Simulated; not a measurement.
# States layer by layer in 1T-TiS₂ bilayer

The density of states of 1T-TiS₂ bilayer, projected onto the atoms of each layer (PBE-D4, 18 × 18 k-points in the plane). Symbols along the top name the layers, the dashed line is the Fermi level. The brightest or darkest 1 % of values share one colour.

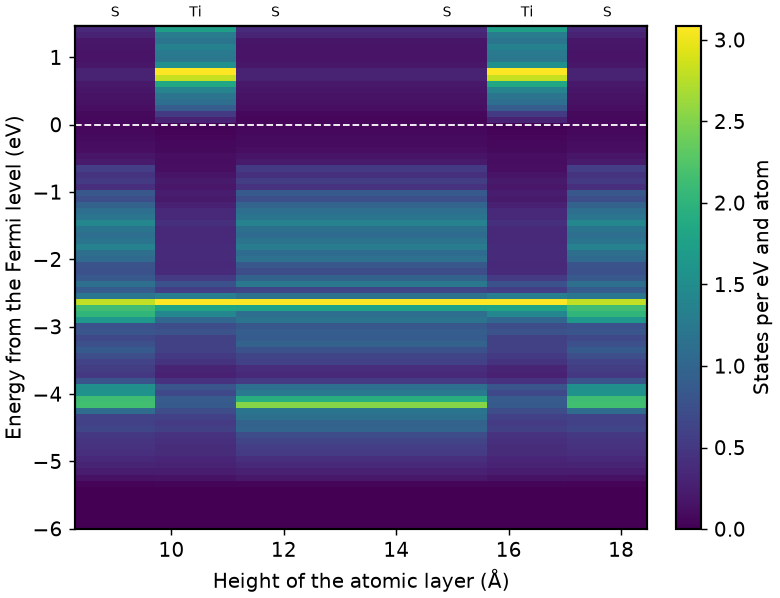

Within 1 eV of the Fermi level the Ti layers at 10.4 and 16.3 Å have the most states, 0.78 per eV and atom, and the S layers at 9.0, 11.9, 14.9 and 17.8 Å the fewest, 0.21. Only some of the empty bands were computed, so the map stops below the last of them and may lack states near its top.

Run time: 23 s on 4 threads of Intel Xeon Platinum 8375C at 2.90GHz (Ice Lake), shared host (SCF, bands and DOS, PBE-D4, TiS2, 6 atoms, k-mesh 18×18×1, cutoff 420 eV).
